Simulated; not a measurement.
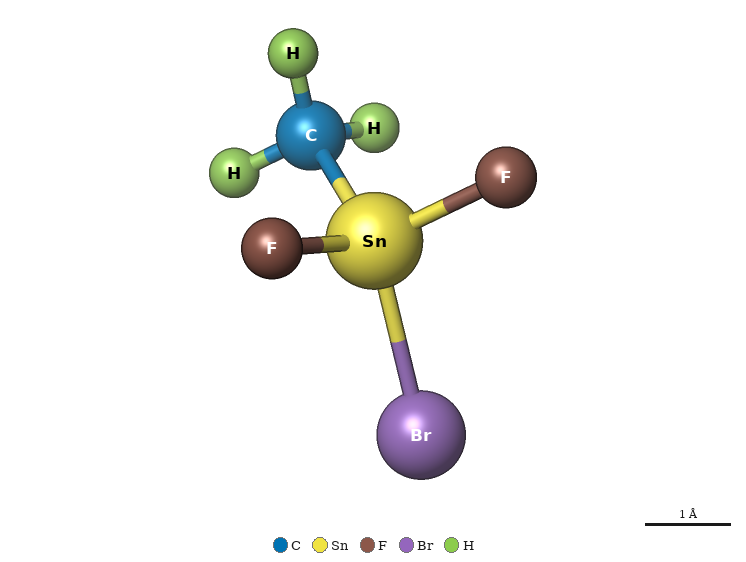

The picture shows the input geometry.

The calculation was set up as follows.

```yaml
crystal:
  periodic: [false, false, false]
  atoms:
    - {symbol: C, position_ang: [-0.971803, -0.270317, 0.697213]}
    - {symbol: Sn, position_ang: [0.723249, 0.142615, -0.486635]}
    - {symbol: F, position_ang: [2.282753, 0.307577, 0.594066]}
    - {symbol: F, position_ang: [1.139731, -1.333340, -1.615901]}
    - {symbol: Br, position_ang: [0.661596, 2.117503, -1.921163]}
    - {symbol: H, position_ang: [-1.834165, -0.391980, 0.044231]}
    - {symbol: H, position_ang: [-0.779315, -1.189078, 1.249170]}
    - {symbol: H, position_ang: [-1.129946, 0.559922, 1.383218]}
basis:
  gaussian: {orbitals: def2-SVP}
hamiltonian: {xc: {name: revPBE}, dispersion: d4}
md: {timestep: 1 fs, n_steps: 30, ensemble: nvt_nose_hoover, temperature: 700, initial_velocities: maxwell_boltzmann, seed: 888}
```

It was started with:

```sh
dft run in.yaml --threads 4 --pin off --events-out ev --progress --plain --max-ram 10444MiB
```

Output (its end):

```
mean field -82379.36857349 eV, -3027.3859563342 hartree, gradient 1.4e-5 eV, S^2 0.000000; 1 other end points of the search recorded, 0 dependent functions left out
the calculation of the forces begins
reference -82379.36862504 eV, -3027.3859582287 hartree; 42, 42 occupied and 73, 73 virtual orbitals, 1264 factors
md step    30: t =    30.00 fs  T =   406.9 K  F+E_penalty+E_count = -82379.80861469 eV  E_kin = 0.315595 eV  conserved = -82379.50209037 eV  (31 SCF iters, 5 dispersion substeps)
Total energy: -82379.80866624 eV, -3027.4021294445 hartree
Atom 0 at    -1.035510    -0.398726     0.793699 Å, force     0.857651    -0.507899    -0.223715 eV/Å
Atom 1 at     0.670614     0.144189    -0.492373 Å, force     2.159891    -0.916837     0.650729 eV/Å
Atom 2 at     2.461706     0.241653     0.562200 Å, force    -1.842697     0.126858    -0.817471 eV/Å
Atom 3 at     1.256291    -1.517016    -1.476780 Å, force    -0.611053     0.977926     0.308035 eV/Å
Atom 4 at     0.679217     2.202235    -1.955628 Å, force    -0.085318    -0.311533     0.140586 eV/Å
Atom 5 at    -1.926499    -0.530293     0.168767 Å, force    -0.433343     0.650028    -0.060059 eV/Å
Atom 6 at    -0.767632    -1.436740     1.071327 Å, force     0.266387     0.055019     0.308994 eV/Å
Atom 7 at    -1.058013     0.278227     1.673111 Å, force    -0.311519    -0.073561    -0.307100 eV/Å
Dipole moment:    -0.961056     0.101759     0.316071 e Å
```

The calculation finished and met its thresholds.

Run time: the calculation behind this (8 atoms in its input) needed 36 s of wall time on 4 threads of Arm Neoverse V2. The host was shared with other jobs. The program was a development build.
